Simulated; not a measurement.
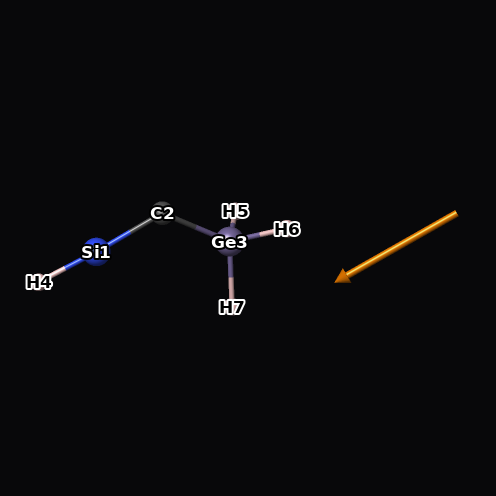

The arrow beside the molecule shows the direction of the dipole moment, from the negative to the positive end (its length means nothing). Geometry: atoms displaced at random (about 0.015 Å) from a stationary point of GFN2-xTB. Method: RKS PBE0-D4/def2-TZVPP.

Q: How large is the dipole moment?

A: 3.23 D; it points from the side of H6 to the side of H4 (the outermost atoms at the two ends).

Run time: the PBE0-D4/def2-TZVPP run behind this (7 atoms in its input) took 1.9 s of wall time on 4 threads (processor not recorded). The program was a development build.
